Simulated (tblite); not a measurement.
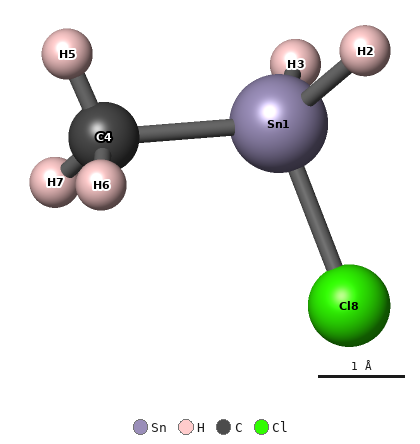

**Figure 1.** The structure as given in the input (ball-and-stick view, seen at a tilt; atoms are numbered from 1 in the order of the input). Sticks mark near contacts.

Geometry relaxation, with input and output: CH₅ClSn (part 1 of 3)

System: CH₅ClSn, SMILES [H][Sn]([H])([CH3])[Cl].
Method: GFN1-xTB, R-SCC (tblite 0.8.0).

The geometry comes from this level: GFN2-xTB.

### The input (xtb_job.py)
```python
import json
import numpy as np
from tblite.interface import Calculator
from tblite.interface import symbols_to_numbers
from scipy.optimize import minimize

symbols = list(map(str, np.loadtxt("start.xyz", skiprows=2, usecols=0, dtype=str, ndmin=1)))
numbers = np.array(symbols_to_numbers(symbols))
positions = np.loadtxt("start.xyz", skiprows=2, usecols=(1, 2, 3), ndmin=2) / 0.5291772

calc = Calculator("GFN1-xTB", numbers, positions, charge=0, uhf=0)
calc.set("verbosity", 0)
calc.set("accuracy", 0.01)
last, frames, energies, grads = [None], [], [], []

def fun(x):
    calc.update(x.reshape(-1, 3))
    last[0] = calc.singlepoint(last[0])
    return float(last[0].get('energy')), last[0].get('gradient').ravel()

def show(x):
    e, g = fun(x)
    frames.append(x.reshape(-1, 3).tolist())
    energies.append(e)
    grads.append(g.reshape(-1, 3).tolist())
    print(f"{len(energies) - 1:4d} {e:16.9f} {np.abs(g).max():12.3e} {np.linalg.norm(g):12.3e}")

print("step      energy/Eh       max grad     grad norm")
show(positions.ravel())
opt = minimize(fun, positions.ravel(), jac=True, method="BFGS", callback=show, options={"gtol": 3e-05, "maxiter": 500})
print("converged:", opt.success, "-", opt.message)
fun(opt.x)
res = last[0]
final = opt.x.reshape(-1, 3)
print("final geometry (angstrom)")
for s, p in zip(symbols, final * 0.529177210903):
    print(f"{s:<2} {p[0]:12.6f} {p[1]:12.6f} {p[2]:12.6f}")
print(f"Total energy: {res.get('energy'):.8f} Eh")
eps = np.atleast_2d(res.get("orbital-energies")) * 27.211386
occ = np.atleast_2d(res.get("orbital-occupations"))
filled = occ.sum(axis=0) if eps.shape[0] == 1 else occ[0]
homo = np.nonzero(filled > 0.5)[0].max()
print(f"HOMO {eps[0, homo]:.4f} eV")
if homo + 1 < eps.shape[1]:
    print(f"LUMO {eps[0, homo + 1]:.4f} eV, gap {eps[0, homo + 1] - eps[0, homo]:.4f} eV")
mu = res.get("dipole") * 2.541746
print(f"|mu|: {np.linalg.norm(mu):.4f} D, components " + " ".join(f"{c:.4f}" for c in mu))
q = res.get("charges")
print("Charges:", " ".join(f"{s}{i + 1}={c:+.4f}" for i, (s, c) in enumerate(zip(symbols, q))))
out = {k: np.asarray(res.get(k)).tolist() for k in ("energy", "gradient", "charges", "dipole", "orbital-energies", "orbital-occupations")}
out.update(symbols=symbols, positions=(positions * 0.529177210903).tolist(), final=final.tolist(), frames=frames, step_energies=energies, grads=grads, success=bool(opt.success))
json.dump(out, open("results.json", "w"))
```

### File start.xyz
```
8
start geometry
Sn     0.531840    -0.710220     0.379470
H      0.571960    -0.827030     2.073310
H      2.135740    -0.853530    -0.160050
C     -0.523200     1.022460    -0.377510
H     -0.089560     1.935760     0.010290
H     -1.564130     0.964080    -0.079090
H     -0.464940     1.029650    -1.460550
Cl    -0.597710    -2.561170    -0.385860
```

Run on 1 thread of Intel Xeon @ 2.70GHz, 189 GiB of memory available, shared host.

Command:
```bash
python xtb_job.py
```

### Log
```
step      energy/Eh       max grad     grad norm
   0    -11.564318992    9.536e-03    1.710e-02
   1    -11.564568858    6.951e-03    1.229e-02
   2    -11.564860867    1.899e-03    4.505e-03
   3    -11.564889784    2.003e-03    4.249e-03
   4    -11.564929246    2.163e-03    4.338e-03
   5    -11.564976539    1.542e-03    4.066e-03
   6    -11.565008369    1.133e-03    2.945e-03
   7    -11.565021300    9.906e-04    2.198e-03
   8    -11.565028809    1.134e-03    2.056e-03
   9    -11.565038684    1.325e-03    2.130e-03
  10    -11.565049245    1.178e-03    2.103e-03
  11    -11.565057355    7.694e-04    1.824e-03
  12    -11.565062637    6.150e-04    1.576e-03
  13    -11.565067108    7.050e-04    1.480e-03
  14    -11.565071714    9.339e-04    1.448e-03
  15    -11.565075805    8.467e-04    1.331e-03
  16    -11.565078712    5.009e-04    1.133e-03
  17    -11.565080760    4.616e-04    9.721e-04
  18    -11.565082501    4.874e-04    9.048e-04
  19    -11.565084138    4.690e-04    9.468e-04
  20    -11.565085934    5.219e-04    1.069e-03
  21    -11.565088378    7.187e-04    1.220e-03
  22    -11.565091545    7.147e-04    1.243e-03
  23    -11.565094332    4.082e-04    9.694e-04
  24    -11.565095755    2.338e-04    6.586e-04
  25    -11.565096421    2.243e-04    6.002e-04
  26    -11.565097172    3.480e-04    6.881e-04
  27    -11.565098373    4.499e-04    8.296e-04
  28    -11.565100115    4.342e-04    8.601e-04
  29    -11.565101305    2.660e-04    5.598e-04
  30    -11.565101681    9.573e-05    2.027e-04
  31    -11.565101736    6.656e-05    1.009e-04
  32    -11.565101750    5.843e-05    9.205e-05
  33    -11.565101770    4.522e-05    8.683e-05
  34    -11.565101792    3.803e-05    7.894e-05
  35    -11.565101804    3.350e-05    6.619e-05
  36    -11.565101812    3.426e-05    6.348e-05
  37    -11.565101820    3.252e-05    7.516e-05
  38    -11.565101835    4.962e-05    9.928e-05
  39    -11.565101863    7.319e-05    1.333e-04
  40    -11.565101912    1.009e-04    1.780e-04
  41    -11.565101999    1.342e-04    2.351e-04
  42    -11.565102142    1.710e-04    3.019e-04
  43    -11.565102341    1.953e-04    3.541e-04
  44    -11.565102478    1.614e-04    3.051e-04
  45    -11.565102618    8.581e-05    1.913e-04
  46    -11.565102683    9.154e-05    1.770e-04
  47    -11.565102746    1.014e-04    2.193e-04
  48    -11.565102853    1.182e-04    2.855e-04
  49    -11.565103042    1.352e-04    3.638e-04
  50    -11.565103375    1.704e-04    4.496e-04
  51    -11.565103940    2.379e-04    5.260e-04
  52    -11.565104741    3.140e-04    5.414e-04
  53    -11.565105180    2.816e-04    4.627e-04
  54    -11.565105486    1.629e-04    3.157e-04
  55    -11.565105666    1.040e-04    2.356e-04
  56    -11.565105760    1.193e-04    2.434e-04
  57    -11.565105912    1.363e-04    2.711e-04
  58    -11.565106137    1.688e-04    2.987e-04
  59    -11.565106327    1.590e-04    2.467e-04
  60    -11.565106420    8.578e-05    1.296e-04
  61    -11.565106447    2.812e-05    5.641e-05
converged: True - Optimization terminated successfully.
final geometry (angstrom)
Sn     0.535904    -0.687670     0.388219
H      0.499793    -0.835026     2.053545
H      2.105844    -0.830909    -0.169484
C     -0.518765     1.015220    -0.374666
H     -0.031255     1.915177    -0.020072
H     -1.544967     1.008431    -0.029256
H     -0.507779     1.009384    -1.457412
Cl    -0.538774    -2.594606    -0.390864
Total energy: -11.56510645 Eh
HOMO -12.2035 eV
LUMO -6.1922 eV, gap 6.0113 eV
|mu|: 3.7719 D, components 1.1345 3.5012 0.8258
Charges: Sn1=+0.1419 H2=+0.0291 H3=+0.0289 C4=-0.1167 H5=+0.0364 H6=+0.0426 H7=+0.0426 Cl8=-0.2048
```

### Trajectory as extended XYZ (Å, eV, eV/Å), 62 frames, from step=0 to step=61
```
8
Properties=species:S:1:pos:R:3:forces:R:3 step=0 energy=-314.68115
Sn    0.5318   -0.7102    0.3795    0.3940   0.4904   0.2809
H     0.5720   -0.8270    2.0733   -0.0921  -0.0092  -0.2668
H     2.1357   -0.8535   -0.1600   -0.2832  -0.0060   0.0034
C    -0.5232    1.0225   -0.3775    0.0103  -0.2083  -0.0134
H    -0.0896    1.9358    0.0103    0.0418  -0.0557   0.0316
H    -1.5641    0.9641   -0.0791    0.0485   0.0230  -0.0118
H    -0.4649    1.0296   -1.4606   -0.0052   0.0176   0.0557
Cl   -0.5977   -2.5612   -0.3859   -0.1141  -0.2517  -0.0796
8
Properties=species:S:1:pos:R:3:forces:R:3 step=1 energy=-314.68795
Sn    0.5359   -0.7052    0.3824    0.2735   0.3574   0.1956
H     0.5710   -0.8271    2.0706   -0.0860  -0.0084  -0.2102
H     2.1328   -0.8536   -0.1600   -0.2294  -0.0060  -0.0095
C    -0.5231    1.0203   -0.3776    0.0385  -0.1246   0.0197
H    -0.0891    1.9352    0.0106    0.0216  -0.0930   0.0133
H    -1.5636    0.9643   -0.0792    0.0336   0.0124  -0.0062
H    -0.4650    1.0298   -1.4600   -0.0023   0.0089   0.0329
Cl   -0.5989   -2.5638   -0.3867   -0.0493  -0.1467  -0.0356
8
Properties=species:S:1:pos:R:3:forces:R:3 step=2 energy=-314.69590
Sn    0.5453   -0.6929    0.3891    0.0038   0.0711   0.0042
H     0.5681   -0.8274    2.0634   -0.0716  -0.0082  -0.0671
H     2.1250   -0.8538   -0.1603   -0.0935  -0.0076  -0.0429
C    -0.5218    1.0160   -0.3770    0.0362  -0.0112   0.0289
H    -0.0884    1.9321    0.0111    0.0117  -0.0976   0.0040
H    -1.5625    0.9647   -0.0794    0.0228  -0.0091   0.0044
H    -0.4651    1.0301   -1.4588    0.0064  -0.0093   0.0130
Cl   -0.6007   -2.5689   -0.3880    0.0843   0.0719   0.0555
8
Properties=species:S:1:pos:R:3:forces:R:3 step=3 energy=-314.69668
Sn    0.5471   -0.6898    0.3904   -0.0439   0.0159  -0.0295
H     0.5667   -0.8276    2.0613   -0.0676  -0.0076  -0.0327
H     2.1225   -0.8539   -0.1609   -0.0600  -0.0074  -0.0506
C    -0.5212    1.0150   -0.3766    0.0170  -0.0089   0.0119
H    -0.0881    1.9304    0.0112    0.0215  -0.0698   0.0129
H    -1.5620    0.9647   -0.0794    0.0217  -0.0129   0.0072
H    -0.4650    1.0301   -1.4585    0.0089  -0.0124   0.0130
Cl   -0.6000   -2.5690   -0.3875    0.1023   0.1030   0.0678
8
Properties=species:S:1:pos:R:3:forces:R:3 step=4 energy=-314.69776
Sn    0.5484   -0.6859    0.3914   -0.0763  -0.0359  -0.0522
H     0.5639   -0.8279    2.0583   -0.0614  -0.0051   0.0066
H     2.1185   -0.8542   -0.1624   -0.0202  -0.0057  -0.0581
C    -0.5203    1.0136   -0.3760   -0.0103  -0.0118  -0.0127
H    -0.0873    1.9274    0.0117    0.0377  -0.0218   0.0274
H    -1.5610    0.9645   -0.0793    0.0139  -0.0162   0.0118
H    -0.4648    1.0298   -1.4578    0.0118  -0.0147   0.0076
Cl   -0.5975   -2.5673   -0.3859    0.1048   0.1112   0.0697
8
Properties=species:S:1:pos:R:3:forces:R:3 step=5 energy=-314.69904
Sn    0.5486   -0.6818    0.3916   -0.0716  -0.0657  -0.0487
H     0.5594   -0.8283    2.0548   -0.0529  -0.0001   0.0410
H     2.1133   -0.8546   -0.1654    0.0171  -0.0014  -0.0622
C    -0.5193    1.0118   -0.3755   -0.0331  -0.0074  -0.0323
H    -0.0857    1.9232    0.0127    0.0514   0.0302   0.0398
H    -1.5596    0.9639   -0.0789   -0.0037  -0.0173   0.0171
H    -0.4643    1.0292   -1.4568    0.0136  -0.0145  -0.0074
Cl   -0.5924   -2.5633   -0.3826    0.0793   0.0763   0.0525
8
Properties=species:S:1:pos:R:3:forces:R:3 step=6 energy=-314.69991
Sn    0.5474   -0.6801    0.3909   -0.0258  -0.0478  -0.0164
H     0.5553   -0.8287    2.0529   -0.0459   0.0052   0.0474
H     2.1098   -0.8550   -0.1685    0.0279   0.0034  -0.0582
C    -0.5190    1.0106   -0.3754   -0.0317   0.0089  -0.0288
H    -0.0838    1.9204    0.0140    0.0480   0.0458   0.0371
H    -1.5586    0.9631   -0.0783   -0.0193  -0.0139   0.0186
H    -0.4637    1.0285   -1.4562    0.0120  -0.0105  -0.0220
Cl   -0.5874   -2.5589   -0.3792    0.0348   0.0090   0.0225
8
Properties=species:S:1:pos:R:3:forces:R:3 step=7 energy=-314.70026
Sn    0.5462   -0.6806    0.3901    0.0138  -0.0125   0.0110
H     0.5532   -0.8287    2.0531   -0.0425   0.0076   0.0349
H     2.1091   -0.8551   -0.1705    0.0185   0.0060  -0.0509
C    -0.5192    1.0105   -0.3757   -0.0156   0.0226  -0.0127
H    -0.0825    1.9200    0.0149    0.0330   0.0283   0.0241
H    -1.5586    0.9626   -0.0779   -0.0207  -0.0084   0.0151
H    -0.4633    1.0281   -1.4564    0.0086  -0.0055  -0.0238
Cl   -0.5849   -2.5568   -0.3776    0.0049  -0.0380   0.0023
8
Properties=species:S:1:pos:R:3:forces:R:3 step=8 energy=-314.70047
Sn    0.5457   -0.6812    0.3898    0.0311   0.0118   0.0226
H     0.5518   -0.8286    2.0539   -0.0397   0.0084   0.0228
H     2.1093   -0.8550   -0.1721    0.0084   0.0069  -0.0442
C    -0.5196    1.0110   -0.3760   -0.0013   0.0280   0.0008
H    -0.0815    1.9203    0.0156    0.0173   0.0069   0.0107
H    -1.5589    0.9623   -0.0775   -0.0131  -0.0027   0.0098
H    -0.4630    1.0278   -1.4568    0.0051  -0.0009  -0.0163
Cl   -0.5838   -2.5565   -0.3769   -0.0078  -0.0583  -0.0063
8
Properties=species:S:1:pos:R:3:forces:R:3 step=9 energy=-314.70074
Sn    0.5457   -0.6817    0.3899    0.0360   0.0306   0.0251
H     0.5493   -0.8284    2.0551   -0.0341   0.0086   0.0103
H     2.1096   -0.8548   -0.1748   -0.0014   0.0074  -0.0345
C    -0.5200    1.0118   -0.3764    0.0145   0.0262   0.0148
H    -0.0800    1.9207    0.0167   -0.0041  -0.0175  -0.0071
H    -1.5595    0.9619   -0.0768    0.0033   0.0065   0.0010
H    -0.4626    1.0275   -1.4576    0.0001   0.0063   0.0010
Cl   -0.5825   -2.5570   -0.3760   -0.0144  -0.0682  -0.0106
8
Properties=species:S:1:pos:R:3:forces:R:3 step=10 energy=-314.70102
Sn    0.5464   -0.6813    0.3905    0.0223   0.0307   0.0144
H     0.5455   -0.8280    2.0563   -0.0253   0.0087   0.0027
H     2.1094   -0.8545   -0.1787   -0.0055   0.0077  -0.0233
C    -0.5203    1.0129   -0.3767    0.0248   0.0127   0.0226
H    -0.0781    1.9207    0.0180   -0.0230  -0.0305  -0.0222
H    -1.5599    0.9614   -0.0759    0.0226   0.0169  -0.0083
H    -0.4621    1.0272   -1.4584   -0.0050   0.0144   0.0222
Cl   -0.5808   -2.5585   -0.3751   -0.0109  -0.0606  -0.0081
8
Properties=species:S:1:pos:R:3:forces:R:3 step=11 energy=-314.70124
Sn    0.5475   -0.6801    0.3912   -0.0015   0.0102  -0.0028
H     0.5416   -0.8275    2.0571   -0.0164   0.0087   0.0016
H     2.1087   -0.8542   -0.1825   -0.0033   0.0079  -0.0144
C    -0.5203    1.0137   -0.3767    0.0248  -0.0074   0.0204
H    -0.0766    1.9203    0.0190   -0.0290  -0.0227  -0.0261
H    -1.5599    0.9612   -0.0753    0.0324   0.0234  -0.0126
H    -0.4616    1.0271   -1.4587   -0.0073   0.0195   0.0342
Cl   -0.5794   -2.5605   -0.3741    0.0002  -0.0396  -0.0004
8
Properties=species:S:1:pos:R:3:forces:R:3 step=12 energy=-314.70139
Sn    0.5482   -0.6790    0.3918   -0.0185  -0.0152  -0.0144
H     0.5388   -0.8272    2.0575   -0.0103   0.0088   0.0022
H     2.1080   -0.8539   -0.1852   -0.0003   0.0080  -0.0089
C    -0.5199    1.0140   -0.3764    0.0184  -0.0226   0.0131
H    -0.0759    1.9196    0.0193   -0.0227  -0.0036  -0.0199
H    -1.5594    0.9614   -0.0751    0.0288   0.0241  -0.0107
H    -0.4614    1.0273   -1.4583   -0.0063   0.0200   0.0316
Cl   -0.5783   -2.5622   -0.3735    0.0108  -0.0196   0.0069
8
Properties=species:S:1:pos:R:3:forces:R:3 step=13 energy=-314.70151
Sn    0.5485   -0.6785    0.3920   -0.0244  -0.0362  -0.0179
H     0.5365   -0.8267    2.0578   -0.0058   0.0088  -0.0003
H     2.1076   -0.8535   -0.1873   -0.0005   0.0082  -0.0040
C    -0.5194    1.0138   -0.3760    0.0108  -0.0293   0.0057
H    -0.0758    1.9190    0.0192   -0.0109   0.0157  -0.0094
H    -1.5587    0.9619   -0.0751    0.0167   0.0209  -0.0050
H    -0.4614    1.0277   -1.4576   -0.0035   0.0175   0.0193
Cl   -0.5774   -2.5638   -0.3730    0.0177  -0.0056   0.0116
8
Properties=species:S:1:pos:R:3:forces:R:3 step=14 energy=-314.70163
Sn    0.5484   -0.6787    0.3919   -0.0192  -0.0480  -0.0134
H     0.5343   -0.8262    2.0583   -0.0018   0.0086  -0.0079
H     2.1072   -0.8530   -0.1895   -0.0056   0.0081   0.0021
C    -0.5186    1.0134   -0.3755    0.0039  -0.0255   0.0001
H    -0.0759    1.9188    0.0189    0.0024   0.0286   0.0020
H    -1.5576    0.9628   -0.0751    0.0000   0.0149   0.0026
H    -0.4614    1.0285   -1.4567    0.0004   0.0124   0.0013
Cl   -0.5763   -2.5657   -0.3723    0.0200   0.0008   0.0131
8
Properties=species:S:1:pos:R:3:forces:R:3 step=15 energy=-314.70175
Sn    0.5479   -0.6798    0.3915   -0.0061  -0.0435  -0.0037
H     0.5323   -0.8255    2.0588    0.0014   0.0077  -0.0180
H     2.1071   -0.8524   -0.1914   -0.0136   0.0075   0.0084
C    -0.5178    1.0129   -0.3749   -0.0003  -0.0112  -0.0019
H    -0.0761    1.9190    0.0186    0.0114   0.0273   0.0092
H    -1.5568    0.9639   -0.0752   -0.0130   0.0084   0.0088
H    -0.4614    1.0294   -1.4558    0.0038   0.0066  -0.0136
Cl   -0.5751   -2.5675   -0.3715    0.0164  -0.0027   0.0107
8
Properties=species:S:1:pos:R:3:forces:R:3 step=16 energy=-314.70182
Sn    0.5474   -0.6813    0.3911    0.0045  -0.0258   0.0037
H     0.5309   -0.8248    2.0590    0.0035   0.0062  -0.0243
H     2.1069   -0.8518   -0.1927   -0.0190   0.0062   0.0125
C    -0.5172    1.0125   -0.3745   -0.0019   0.0053  -0.0013
H    -0.0761    1.9196    0.0184    0.0131   0.0140   0.0100
H    -1.5563    0.9648   -0.0751   -0.0156   0.0040   0.0106
H    -0.4614    1.0302   -1.4553    0.0054   0.0022  -0.0175
Cl   -0.5741   -2.5690   -0.3709    0.0100  -0.0123   0.0063
```

Cost: the tblite run behind this (8 atoms in its input) took 1 s on one thread of Intel Xeon at 2.7 GHz. The machine was shared with other jobs.
